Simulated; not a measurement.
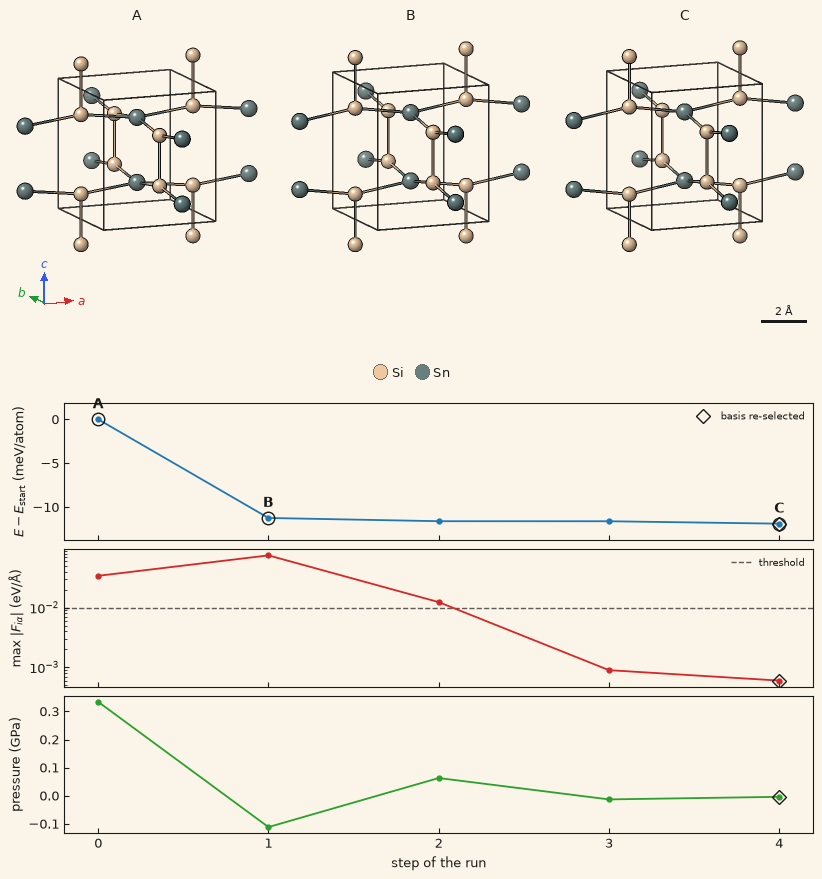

Frames of a relaxation of solid Si$_{2}$Sn (a generated structure, set up in P4_2/mmc), marked on the history of the run. The picture is a ball-and-stick view of the cell of the calculation, seen slightly off an axis.

Theory: DFT PBE, scalar-relativistic, plane waves, PAW.

Input file:
```yaml
crystal:
  lattice:
    - [5.3878417778, 0.0, 0.0]
    - [0.0, 5.3878417778, 0.0]
    - [0.0, 0.0, 5.9163527069]
  atoms:
    - { symbol: Si, position: [0.5, 0.0, 0.6946710413] }
    - { symbol: Si, position: [0.0, 0.5, 0.8053289587] }
    - { symbol: Si, position: [0.0, 0.5, 0.1946710413] }
    - { symbol: Si, position: [0.5, 0.0, 0.3053289587] }
    - { symbol: Sn, position: [0.5, 0.5, 0.75] }
    - { symbol: Sn, position: [0.5, 0.5, 0.25] }
basis:
  ecutwfc: 420
kpoints:
  mp_grid: { grid: [8, 8, 6] }
hamiltonian:
  xc: pbe
scf:
  occupations: { method: gaussian, width: 0.1 }
output:
  forces: true
  stress: true
  eigenvalues: true
relax:
  adjacent_minimum: "off"
  f_tol: 0.01
  max_steps: 80
  cell: { stress_tol: 0.05 }
```

Run as
```bash
dft run input.yaml --threads 1 --pin off --max-ram 2560MiB --backend cpu --events-out ev --progress --plain --runs-dir out
```

What happens along the run?

After 3 accepted moves (4 points after the start) the energy has fallen by 11.9 meV per atom. The largest force component goes from 0.034 to 0.0006 eV/Å. The pressure goes from 0.33 to 0.00 GPa. The SCF was repeated once at an unchanged geometry on a basis and grid sized afresh for the cell, which shifted the energy by 0.3 meV per atom at most. The largest moves relative to the cell, 0.074 Å, are those of Si1, Si2, Si3 and Si4. Si3 goes along −c. Sn stays in place. The drawn cell changes as follows: a = b 5.388 → 5.330 Å (−1.1 %), c 5.916 → 6.262 Å (+5.8 %); the volume changes by +3.6 %. Some distances before and after: Si1–Sn5 2.714 → 2.698 Å, Si1–Si4 2.303 → 2.291 Å. Bond angles that change, for instance: Sn5–Si1–Sn5 166.1° → 162.1°, Si1–Sn5–Si1 166.1° → 162.1°, Si4–Si1–Sn5 96.9° → 99.0°. The space group stays P4_2/mmc (No. 131). Energy changes below include the shifts from bases selected anew. From step 0 to 1: Si atoms move most (0.06 Å), volume +3.2 %, energy −11.2 meV per atom. From step 1 to 4: Si atoms move most (0.02 Å), volume +0.4 %, energy −0.6 meV per atom.

```
step  E − E(0), meV/atom  largest force component, eV/Å  pressure, GPa  volume, Å³/atom                      note
   0                0.00                         0.0341           0.33           28.624                          
   1              -11.23                         0.0750          -0.11           29.529                          
   2              -11.60                         0.0124           0.06           29.611                          
   3              -11.60                         0.0009          -0.01           29.653                          
   4              -11.88                         0.0006           0.00           29.653  same geometry, new basis
```

Timing: the PBE cell relaxation behind this (6 atoms in its input) took 85 s on one thread of Arm Neoverse V1, with a peak memory of 0.54 GiB. The host was shared, and the program was a development build.
